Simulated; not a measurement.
# Ta2Sn: candidate structures

Aim: relax 2 candidate structures of Ta2Sn by the same steps and rank them by energy.

Method: DFT PBE, scalar-relativistic, plane waves, PAW.

## (1) The starting structure

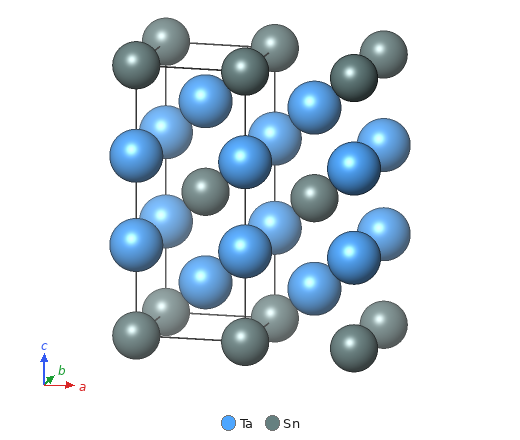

The starting structure, seen slightly off an axis (tantalum blue, tin teal). 2×1×1 cells are drawn. Atoms on the faces are drawn again on the opposite ones. The cell drawn here is the conventional one.

Structure file:

```
CELL_PARAMETERS angstrom
-1.79742 1.79742 4.40929
1.79742 -1.79742 4.40929
1.79742 1.79742 -4.40929
ATOMIC_POSITIONS crystal
Ta 0.66500 0.66500 0.00000
Ta 0.33500 0.33500 0.00000
Sn 0.00000 0.00000 0.00000
```

This is candidate A: MoSi2 (C11b) type (I4/mmm, No. 139).

## (2) A first look at the start (candidate A)

Input file input.yaml:

```yaml
crystal:
  lattice:
    - [-1.7974181508, 1.7974181508, 4.4092914013]
    - [1.7974181508, -1.7974181508, 4.4092914013]
    - [1.7974181508, 1.7974181508, -4.4092914013]
  atoms:
    - { symbol: Ta, position: [0.665, 0.665, 0.0] }
    - { symbol: Ta, position: [0.335, 0.335, 0.0] }
    - { symbol: Sn, position: [0.0, 0.0, 0.0] }
basis:
  ecutwfc: 420
kpoints:
  mp_grid: { grid: [8, 8, 8] }
hamiltonian:
  xc: pbe
scf:
  occupations: { method: gaussian, width: 0.1 }
  lower_state_search: "off"
output:
  forces: true
  stress: true
  eigenvalues: true
```

Command:

```console
$ dft run input.yaml --threads 1 --pin off --max-ram 2560MiB --backend cpu --events-out ev --progress --plain --runs-dir out
```

Output, shortened:

```text
[...]
SCF converged after 6 iterations
Free energy (F): -25888.599768 eV
[...]
E sigma→0 (E₀):  -25888.595724 eV
Entropy (-TS):   -0.008087 eV (-2.696 meV/atom)
Fermi energy:    17.651357 eV
[...]
--- Forces (eV/Å), atoms counted from 1 ---
  atom   1  Ta    -0.00000000    -0.00000000     1.08518718
  atom   2  Ta     0.00000000    -0.00000000    -1.08518718
  atom   3  Sn     0.00000000     0.00000000     0.00000000
[...]
--- Stress (GPa, compression-positive) ---
        0.727033       0.000000      -0.000000
        0.000000       0.727033       0.000000
       -0.000000      -0.000000       8.220500
  P = ⅓ Tr σ = 3.2249 GPa (32.249 kbar)
--- Band table (eV; the first three rows and the last of 59) ---
  k-point 0: bands = ["-50.1324", "-50.0445", "-16.8136", "-16.7990", "-16.7990", "-16.4789", "-16.4789", "-16.2608", "-3.6789", "-3.6328", "-3.6283", "-3.6095", "-3.6095", "6.7381", "13.3011", "14.9382", "16.2099", "16.3983", "16.3983", "17.6962", "17.7007", "18.6910", "18.6910", "19.7092"]
[...]
```

Wall time 3.5 s (1 thread of INTEL XEON PLATINUM 8581C at 2.10GHz (Emerald Rapids), shared host); peak memory 0.42 GiB.

Read-out: pressure 3.2 GPa, largest force 1.09 eV/Å, gap on this mesh none (metal). With stress or forces this large, a rough relaxation on a coarse mesh goes ahead of the careful one.

## (3) A loose first relaxation (candidate A)

input.yaml: that of step 2 with these lines changed.

```diff
@@ -12,3 +12,3 @@
 kpoints:
-  mp_grid: { grid: [8, 8, 8] }
+  mp_grid: { grid: [6, 6, 6] }
 hamiltonian:
@@ -22 +22,6 @@
   eigenvalues: true
+relax:
+  adjacent_minimum: "off"
+  f_tol: 0.04
+  max_steps: 70
+  cell: { stress_tol: 0.4 }
```

Command:

```console
$ dft run input.yaml --threads 1 --pin off --max-ram 2560MiB --backend cpu --events-out ev --progress --plain --runs-dir out
```

Output:

```text
Warning: RAYON_NUM_THREADS=1 ignored (pool sized by the plan → 1); use --threads N
basis.fft_grid_basis auto: the FFT boxes are laid along the combinations [[1, 0, 1], [0, 1, 1], [0, 0, 1]] of the cell's own vectors, 3.595, 3.595 and 5.090 Å long. The dense box has 25×25×36 points. Along the cell's own vectors, as sized, it would have 36×36×36, 2.07 times as many. Of the 16 symmetry operations that the crystal satisfies within crystal.symmetry.tolerance (time reversal apart; of a slab, those that keep its plane) the dense box along the cell's own vectors carries 16, and the one as laid loses 12 of those. basis.fft_grid_basis: typed keeps the cell's own vectors: state it where this run's energies or levels are differenced outside the engine with another run's, or held beside a run that keeps those vectors.
Engine: dft, x86_64-unknown-linux-gnu
Pseudopotentials: kind: paw
Pseudopotential: Ta, paw, valence charge 13, recommended cutoff 420 eV (normal), Ta.paw
Pseudopotential: Sn, paw, valence charge 14, recommended cutoff 420 eV (normal), Sn.paw
Functional definition: PBE
  parameter kappa = 0.804
  parameter beta = 0.06672455060314922
  exchange = pbe_x(kappa = kappa, mu = beta*pi^2/3)
  correlation = pbe_c(beta = beta)
Crystal: 3 atoms, lattice volume = 56.981 Å³
Basis set: ecut = 420 eV, 1083 PW (Γ), FFT grids on a1+a3, a2+a3, a3, exchange–correlation on 50×50×72 points (8 copies of the dense FFT grid, shifted against one another)
Bands: 24, of which v1, the nominal top of the filled ones, is band 20 counted from 1 (19 counted from 0)
Symmetry: 16 space group operations
Space group: I4/mmm (ITA 139), of the structure as read, at distance tolerance 3.8e-5 Å
k-points: 30 of 216
Non-local potential: Ta, projectors of the file, l = 0: 3, l = 1: 2, l = 2: 2, l = 3: 1
Non-local potential: Sn, projectors of the file, l = 0: 2, l = 1: 2, l = 2: 2, l = 3: 2
PAW form: soft (Blöchl's): semilocal exchange-correlation on the pseudo side does not see the compensation charge
PAW one-centre angular grid: Ta, 590 points (default); XC on 64 Gauss nodes
PAW one-centre angular grid: Sn, 590 points (default); XC on 64 Gauss nodes
Initial density: superposition of atomic densities (neutral atoms: chi_scale 0, normalization atom), corrected by the library's trained network
Initial wavefunctions: pseudopotential atomic-orbital guess
Functional: x = pbe(κ = 0.804, μ = 0.2195149727645171), c = pbe(β = 0.06672455060314922)
SCF iter   1: F=—  HF=-25888.625908 eV  |F-HF|=—  |Δ(HF+E_count)|=         —  Δρ=7.55e-3  dr2=3.02e-2  ethr=1.77e-3  ⟨swp⟩=5.6  Hψ=3286  notcnv=0
preconditioner: auto → Kerker (q_TF=auto, 2.572 Å⁻¹)  [metal: Δε(μ)=0.048 eV  Ē_g=12.746 eV  σ=0.100 eV  W_gap=0.27  n_scr=14 (ndim 8)  ℏωp=24.1 eV  f_vac=0.000  D(μ)=0.70/eV (n_scr^D=2)]
SCF iter   2: F=—  HF=-25888.621797 eV  |F-HF|=—  |Δ(HF+E_count)|=   4.11e-3  Δρ=4.56e-3  dr2=1.23e-2  ethr=7.55e-5  ⟨swp⟩=1.0  Hψ=961  notcnv=0
SCF iter   3: F=—  HF=-25888.619232 eV  |F-HF|=—  |Δ(HF+E_count)|=   2.56e-3  Δρ=4.91e-4  dr2=9.39e-5  ethr=3.08e-5  ⟨swp⟩=2.0  Hψ=878  notcnv=0
SCF iter   4: F=—  HF=-25888.619220 eV  |F-HF|=—  |Δ(HF+E_count)|=   1.23e-5  Δρ=1.06e-4  dr2=6.41e-6  ethr=2.35e-7  ⟨swp⟩=2.2  Hψ=1234  notcnv=0
SCF iter   5: F=—  HF=-25888.619219 eV  |F-HF|=—  |Δ(HF+E_count)|=   6.57e-7  Δρ=1.84e-5  dr2=1.90e-7  ethr=1.60e-8  ⟨swp⟩=2.0  Hψ=847  notcnv=0
SCF iter   6: F=-25888.619219 eV  HF=-25888.619219 eV  |F-HF|=1.04e-9  |Δ(HF+E_count)|=   2.33e-8  Δρ=2.20e-6  dr2=2.53e-9  ethr=2.50e-10  ⟨swp⟩=6.2  Hψ=3006  notcnv=0
SCF 1 converged in 6 iterations: F = -25888.619219 eV  dr2 = 2.53e-9
relax step   1: F+E_penalty+E_count = -25888.61921910 eV  Δ(F+E_penalty+E_count) = +0.000e0 eV  max|allowed force component| = 1.262e0 eV/Å  Δτ_max = 0.0000 Å  P = +3.199 GPa  Ω = 56.981 Å³  (6 SCF iters, dr2 threshold 1.00e-7 eV, accepted)
Crystal: 3 atoms, lattice volume = 59.530 Å³
Basis set: ecut = 420 eV, 1155 PW (Γ), FFT grids on a1+a3, a2+a3, a3, exchange–correlation on 50×50×72 points (8 copies of the dense FFT grid, shifted against one another)
Initial density: handed on by an earlier stage of this run
Initial wavefunctions: those handed on with the density
iter 1 solved again at ethr=2.60e-3 eV; its pass at ethr=3.10e-3 eV (dr2=1.04e0 eV) is discarded
SCF iter   1: F=—  HF=-25888.843187 eV  |F-HF|=—  |Δ(HF+E_count)|=         —  Δρ=2.66e-2  dr2=1.04e0  ethr=2.60e-3  ⟨swp⟩=1.0  Hψ=4896  notcnv=0
preconditioner: auto → none  [insulator: Δε(μ)=0.140 eV  Ē_g=12.659 eV  σ=0.100 eV  W_gap=0.57  n_scr=14 (ndim 8)  ℏωp=23.6 eV  f_vac=0.000  D(μ)=0.88/eV (n_scr^D=2)  ε∞_Penn≈4.5]
SCF iter   2: F=—  HF=-25888.599013 eV  |F-HF|=—  |Δ(HF+E_count)|=   2.44e-1  Δρ=1.02e-2  dr2=1.75e-1  ethr=2.60e-3  ⟨swp⟩=3.1  Hψ=1276  notcnv=0
SCF iter   3: F=—  HF=-25888.553655 eV  |F-HF|=—  |Δ(HF+E_count)|=   4.54e-2  Δρ=4.37e-3  dr2=6.25e-3  ethr=4.38e-4  ⟨swp⟩=2.2  Hψ=1228  notcnv=0  defer=1
SCF iter   4: F=—  HF=-25888.553572 eV  |F-HF|=—  |Δ(HF+E_count)|=   8.23e-5  Δρ=1.18e-3  dr2=2.61e-4  ethr=1.56e-5  ⟨swp⟩=2.4  Hψ=1046  notcnv=0  defer=1
SCF iter   5: F=—  HF=-25888.553734 eV  |F-HF|=—  |Δ(HF+E_count)|=   1.62e-4  Δρ=2.49e-4  dr2=1.62e-5  ethr=6.54e-7  ⟨swp⟩=2.2  Hψ=1065  notcnv=0  defer=1
SCF iter   6: F=-25888.553741 eV  HF=-25888.553740 eV  |F-HF|=4.83e-8  |Δ(HF+E_count)|=   6.00e-6  Δρ=2.54e-5  dr2=1.74e-7  ethr=7.50e-10  ⟨swp⟩=5.5  Hψ=3865  notcnv=0
SCF 2 converged in 6 iterations: F = -25888.553741 eV  dr2 = 1.74e-7
relax step   2: F+E_penalty+E_count = -25888.55374054 eV  Δ(F+E_penalty+E_count) = +6.548e-2 eV  max|allowed force component| = 1.398e0 eV/Å  Δτ_max = 0.1950 Å  P = -0.757 GPa  Ω = 59.530 Å³  energy of the carried Pulay correction = -1.097e-3 eV  (6 SCF iters, dr2 threshold 3.00e-7 eV, rejected (line search))
Crystal: 3 atoms, lattice volume = 58.111 Å³
Basis set: ecut = 420 eV, 1111 PW (Γ), FFT grids on a1+a3, a2+a3, a3, exchange–correlation on 50×50×72 points (8 copies of the dense FFT grid, shifted against one another)
iter 1 solved again at ethr=9.92e-4 eV; its pass at ethr=3.10e-3 eV (dr2=3.97e-1 eV) is discarded
SCF iter   1: F=—  HF=-25888.852187 eV  |F-HF|=—  |Δ(HF+E_count)|=         —  Δρ=1.71e-2  dr2=4.02e-1  ethr=9.92e-4  ⟨swp⟩=1.0  Hψ=4522  notcnv=0
preconditioner: auto → Kerker (q_TF=auto, 2.564 Å⁻¹)  [metal: Δε(μ)=0.038 eV  Ē_g=12.803 eV  σ=0.100 eV  W_gap=0.21  n_scr=14 (ndim 8)  ℏωp=23.9 eV  f_vac=0.000  D(μ)=0.80/eV (n_scr^D=2)]
SCF iter   2: F=—  HF=-25888.782453 eV  |F-HF|=—  |Δ(HF+E_count)|=   6.97e-2  Δρ=1.00e-2  dr2=1.57e-1  ethr=9.92e-4  ⟨swp⟩=1.7  Hψ=773  notcnv=0
SCF iter   3: F=—  HF=-25888.737732 eV  |F-HF|=—  |Δ(HF+E_count)|=   4.47e-2  Δρ=1.66e-3  dr2=1.61e-3  ethr=3.92e-4  ⟨swp⟩=2.1  Hψ=1038  notcnv=0
SCF iter   4: F=—  HF=-25888.737323 eV  |F-HF|=—  |Δ(HF+E_count)|=   4.09e-4  Δρ=2.43e-4  dr2=2.92e-5  ethr=4.02e-6  ⟨swp⟩=2.3  Hψ=1311  notcnv=0
SCF iter   5: F=—  HF=-25888.737323 eV  |F-HF|=—  |Δ(HF+E_count)|=   6.10e-7  Δρ=6.74e-5  dr2=2.53e-6  ethr=7.29e-8  ⟨swp⟩=1.7  Hψ=980  notcnv=0
SCF iter   6: F=—  HF=-25888.737324 eV  |F-HF|=—  |Δ(HF+E_count)|=   9.62e-7  Δρ=9.57e-6  dr2=3.56e-8  ethr=6.32e-9  ⟨swp⟩=2.4  Hψ=1058  notcnv=0
SCF iter   7: F=—  HF=-25888.737324 eV  |F-HF|=—  |Δ(HF+E_count)|=   6.04e-9  Δρ=2.68e-6  dr2=3.67e-9  ethr=4.80e-12  ⟨swp⟩=6.1  Hψ=3327  notcnv=0
SCF iter   8: F=-25888.737324 eV  HF=-25888.737324 eV  |F-HF|=5.82e-11  |Δ(HF+E_count)|=   1.43e-9  Δρ=6.83e-7  dr2=1.90e-10  ethr=4.80e-12  ⟨swp⟩=5.0  Hψ=2472  notcnv=0
SCF 3 converged in 8 iterations: F = -25888.737324 eV  dr2 = 1.90e-10
relax step   3: F+E_penalty+E_count = -25888.73732441 eV  Δ(F+E_penalty+E_count) = -1.181e-1 eV  max|allowed force component| = 3.600e-3 eV/Å  Δτ_max = 0.0686 Å  P = -0.531 GPa  Ω = 58.111 Å³  energy of the carried Pulay correction = -4.923e-4 eV  (8 SCF iters, accepted)
Crystal: 3 atoms, lattice volume = 57.755 Å³
iter 1 solved again at ethr=7.38e-6 eV; its pass at ethr=3.10e-3 eV (dr2=2.95e-3 eV) is discarded
SCF iter   1: F=—  HF=-25888.744010 eV  |F-HF|=—  |Δ(HF+E_count)|=         —  Δρ=1.69e-3  dr2=2.98e-3  ethr=7.38e-6  ⟨swp⟩=2.0  Hψ=4343  notcnv=0
preconditioner: auto → none  [insulator: Δε(μ)=0.106 eV  Ē_g=12.743 eV  σ=0.100 eV  W_gap=0.54  n_scr=14 (ndim 8)  ℏωp=23.9 eV  f_vac=0.000  D(μ)=0.83/eV (n_scr^D=2)  ε∞_Penn≈4.5]
SCF iter   2: F=—  HF=-25888.743337 eV  |F-HF|=—  |Δ(HF+E_count)|=   6.73e-4  Δρ=6.99e-4  dr2=4.96e-4  ethr=7.38e-6  ⟨swp⟩=2.0  Hψ=1065  notcnv=0
SCF iter   3: F=—  HF=-25888.743216 eV  |F-HF|=—  |Δ(HF+E_count)|=   1.21e-4  Δρ=3.54e-4  dr2=3.89e-5  ethr=1.24e-6  ⟨swp⟩=2.0  Hψ=1163  notcnv=0
SCF iter   4: F=—  HF=-25888.743215 eV  |F-HF|=—  |Δ(HF+E_count)|=   7.96e-7  Δρ=9.17e-5  dr2=1.90e-6  ethr=9.74e-8  ⟨swp⟩=2.2  Hψ=882  notcnv=0
iter 5 did not close the SCF: its close was put off for the readings that it lacked (scf_convergence_deferred on its scf_iter line)
SCF iter   5: F=-25888.743215 eV  HF=-25888.743215 eV  |F-HF|=1.30e-8  |Δ(HF+E_count)|=   5.22e-7  Δρ=7.75e-6  dr2=2.45e-8  ethr=4.74e-9  ⟨swp⟩=2.1  Hψ=1153  notcnv=0
SCF iter   6: F=-25888.743215 eV  HF=-25888.743215 eV  |F-HF|=8.73e-11  |Δ(HF+E_count)|=   2.03e-9  Δρ=1.48e-6  dr2=5.18e-10  ethr=6.14e-11  ⟨swp⟩=2.2  Hψ=2567  notcnv=0
SCF 4 converged in 6 iterations: F = -25888.743215 eV  dr2 = 5.18e-10
relax step   4: F+E_penalty+E_count = -25888.74321547 eV  Δ(F+E_penalty+E_count) = -5.891e-3 eV  max|allowed force component| = 7.939e-3 eV/Å  Δτ_max = 0.0028 Å  P = +0.334 GPa  Ω = 57.755 Å³  energy of the carried Pulay correction = -3.382e-4 eV  (6 SCF iters, dr2 threshold 3.00e-7 eV, accepted)
Basis set: ecut = 420 eV, 1111 PW (Γ), FFT grids on a1+a3, a2+a3, a3, exchange–correlation on 48×48×72 points (8 copies of the dense FFT grid, shifted against one another)
Initial wavefunctions: pseudopotential atomic-orbital guess (no wavefunctions were taken with the density)
iter 1 solved again at ethr=4.98e-9 eV; its pass at ethr=3.10e-3 eV (dr2=1.99e-6 eV) is discarded
SCF iter   1: F=—  HF=-25888.743662 eV  |F-HF|=—  |Δ(HF+E_count)|=         —  Δρ=2.43e-4  dr2=9.13e-7  ethr=4.98e-9  ⟨swp⟩=4.1  Hψ=5732  notcnv=0
preconditioner: auto → Kerker (q_TF=auto, 2.566 Å⁻¹)  [metal: Δε(μ)=0.097 eV  Ē_g=12.759 eV  σ=0.100 eV  W_gap=0.50  n_scr=14 (ndim 8)  ℏωp=23.9 eV  f_vac=0.000  D(μ)=0.82/eV (n_scr^D=2)]
SCF iter   2: F=—  HF=-25888.743711 eV  |F-HF|=—  |Δ(HF+E_count)|=   4.95e-5  Δρ=1.24e-4  dr2=2.41e-7  ethr=2.28e-9  ⟨swp⟩=1.0  Hψ=720  notcnv=0
SCF iter   3: F=-25888.743729 eV  HF=-25888.743729 eV  |F-HF|=4.80e-10  |Δ(HF+E_count)|=   1.80e-5  Δρ=1.61e-6  dr2=3.20e-10  ethr=4.80e-12  ⟨swp⟩=4.6  Hψ=3474  notcnv=0
SCF 5 converged in 3 iterations: F = -25888.743729 eV  dr2 = 3.20e-10
relax step   5: F+E_penalty+E_count = -25888.74372948 eV  Δ(F+E_penalty+E_count) = -5.140e-4 eV  max|allowed force component| = 7.939e-3 eV/Å  Δτ_max = 0.0000 Å  P = +0.335 GPa  Ω = 57.755 Å³  stress off target by 3.39e-1 GPa  SCF on the basis re-selected at this cell (its energy is not comparable with the rows above)  (3 SCF iters)
basis re-selected at this cell: Δ(F+E_penalty+E_count) = -5.140e-4 eV, ΔP = +0.001 GPa vs the last step (what re-selecting the basis moved, of the pressure what is left beyond the Pulay correction that the steps carried, after the strain that the cell walked since its last selection, with what the two solves' SCF thresholds leave and, on support functions, any second-order correction that the steps lacked; it is no measure of the basis error at this ecutwfc). The dense FFT grid was sized anew with the basis: this SCF ran on 24×24×36 points, the steps before it on 25×25×36, so part of this shift can come from that change (see relax.cell in the input reference). This SCF's stress stands 3.39e-1 GPa from its target on what of the cell is left free (relax.cell.stress_tol is 4.00e-1 GPa) and its largest allowed force component is 7.94e-3 eV/Å (relax.f_tol is 4.00e-2 eV/Å): within both
SCF converged after 3 iterations
Free energy (F): -25888.743729 eV
Harris-Foulkes:  -25888.743729 eV  (|F-HF|=4.80e-10)
Internal energy: -25888.739648 eV  (E = F + TS)
E sigma→0 (E₀):  -25888.741689 eV
Entropy (-TS):   -0.004082 eV (-1.361 meV/atom)
Fermi energy:    17.424553 eV
--- Per-component energies (eV) ---
  E_band       = -247.146883
  E_kinetic    = 920.966518
  E_local      = -1763.540524  (includes V_loc(G=0)·N_el)
  E_nonlocal   = -2.486480
  E_hartree    = 844.846423
  E_xc         = -819.339142
  E_vxc        = -504.459249  (∫ρ·V_xc dr)
  E_paw        = -20933.329278  (= ΣΔE_a)
  E_vpaw       = -587.320140  (= ΣTr[D̂ρ^β])
  E_aug_tail   = 0.000279  (compensation charges beyond the density's cutoff)
  E_ewald      = -4135.857444
  E_smearing   = -0.004082  (= −TS)
  E_closure    = 0.000000  (closes the sum)
  Σ components = -25888.743729   (vs F -25888.743729, Δ=0.00e0)
--- Forces (eV/Å), atoms counted from 1 ---
  atom   1  Ta     0.00000000    -0.00000000     0.00793862
  atom   2  Ta     0.00000000     0.00000000    -0.00793862
  atom   3  Sn     0.00000000     0.00000000     0.00000000
  max |Σ_I F_I| component: 1.30e-18 eV/Å
--- Stress (GPa, compression-positive) ---
        0.339238       0.000000       0.000000
        0.000000       0.339238       0.000000
        0.000000       0.000000       0.326139
  P = ⅓ Tr σ = 0.3349 GPa (3.349 kbar)
--- Band table (eV; the first three rows and the last of 30) ---
  k-point 0: bands = ["-50.4016", "-50.3034", "-17.0835", "-17.0835", "-17.0555", "-16.6738", "-16.6407", "-16.6407", "-3.9766", "-3.9234", "-3.9112", "-3.9009", "-3.9009", "6.5624", "12.9952", "14.4196", "15.3684", "16.4037", "16.4037", "17.3365", "17.8820", "18.3675", "18.3675", "20.0075"]
  k-point 1: bands = ["-50.3890", "-50.3136", "-17.1249", "-17.0977", "-17.0368", "-16.7261", "-16.6420", "-16.6286", "-3.9394", "-3.9249", "-3.9162", "-3.9113", "-3.9076", "7.3195", "13.5014", "14.2295", "14.8550", "14.9252", "16.2990", "17.2427", "18.0710", "18.4126", "19.5378", "20.9342"]
  k-point 2: bands = ["-50.3638", "-50.3339", "-17.2068", "-17.2031", "-16.8961", "-16.8698", "-16.6446", "-16.5882", "-3.9539", "-3.9343", "-3.9204", "-3.8898", "-3.8640", "9.0170", "13.4880", "14.0712", "14.1580", "15.6219", "15.9859", "16.2494", "17.2436", "18.9001", "18.9635", "20.5541"]
  k-point 29: bands = ["-50.3944", "-50.3107", "-17.0981", "-17.0981", "-16.8910", "-16.8455", "-16.6244", "-16.6244", "-3.9777", "-3.9446", "-3.9106", "-3.9073", "-3.9073", "7.9077", "10.3334", "14.1224", "15.1764", "16.8484", "16.8484", "17.3913", "18.9072", "19.7857", "19.7857", "19.8364"]
--- Relaxed structure (4 steps of the walk, 3 accepted, 1 SCFs on fresh bases) ---
  F+E_penalty+E_count = -25888.74372948 eV   max|allowed force component| = 7.939e-3 eV/Å   (the final SCF, on the basis selected at the relaxed cell)
  cell:  # Å, volume = 57.7550 Å³
    - [-1.7809742152779846, 1.7809742152779846, 4.55212332977173]
    - [1.7809742152779846, -1.7809742152779846, 4.55212332977173]
    - [1.7809742152779846, 1.7809742152779846, -4.55212332977173]
  atoms:
    - { symbol: Ta, position: [0.6730984039951313, 0.6730984039951313, 1.9763090165070692e-34] }
    - { symbol: Ta, position: [0.32690159600486846, 0.32690159600486846, -1.9315970946117748e-35] }
    - { symbol: Sn, position: [5.057526342611485e-37, -6.749181705484887e-36, -6.243429071223738e-36] }
```

Wall time 8.5 s (1 thread of INTEL XEON PLATINUM 8581C at 2.10GHz (Emerald Rapids), shared host); peak memory 0.43 GiB.

Relaxation path:

```csv
step,E - E(step 1) (eV/cell),largest force component (eV/Å),pressure (GPa),volume (Å³)
1,0.0000,1.2616,3.20,56.98
2,0.0655,1.3981,-0.76,59.53
3,-0.1181,0.0036,-0.53,58.11
4,-0.1240,0.0079,0.33,57.75
5,-0.1245,0.0079,0.33,57.75
```

Step 1 is the start. Step 5 repeats the geometry before it on a plane-wave basis chosen anew for that cell, so its energy need not be comparable with the rows above. Step 2 was tried and not accepted.

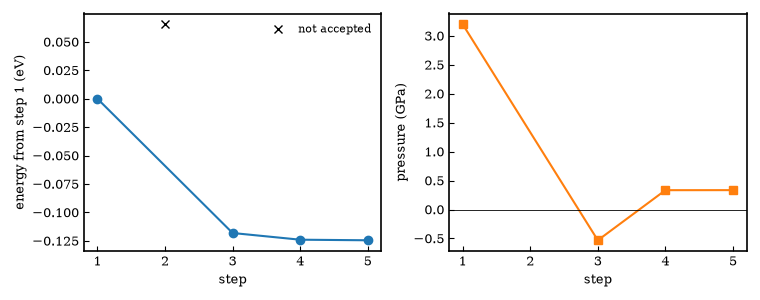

Energy and pressure along the relaxation.

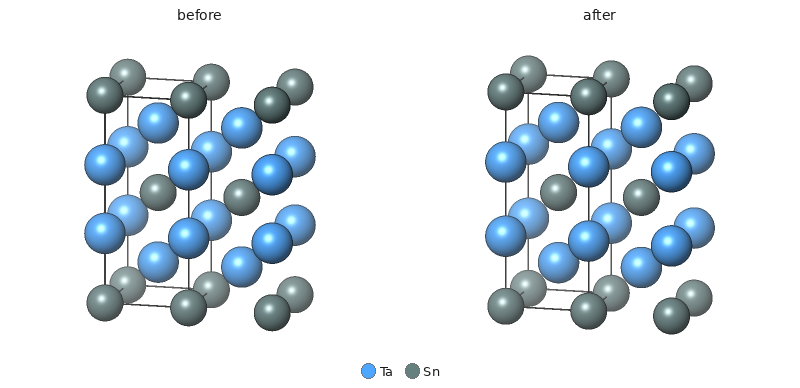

The structure before (left) and after (right) the relaxation, drawn at the same scale.

Lengths and angles in the start's conventional setting:

|  | before | after | change |
| --- | --- | --- | --- |
| a (Å) | 3.595 | 3.562 | -0.9 % |
| b (Å) | 3.595 | 3.562 | -0.9 % |
| c (Å) | 8.819 | 9.104 | +3.2 % |
| volume (Å³/atom) | 18.99 | 19.25 | +1.4 % |
| shortest distance (Å) | 2.910 | 2.882 | -1.0 % |
| space group (0.01 Å) | I4/mmm | I4/mmm | same |

Forces and stress were held to the start's 16 operations: a distortion of lower symmetry was not tested.

(Continued in part 2 of 3.)
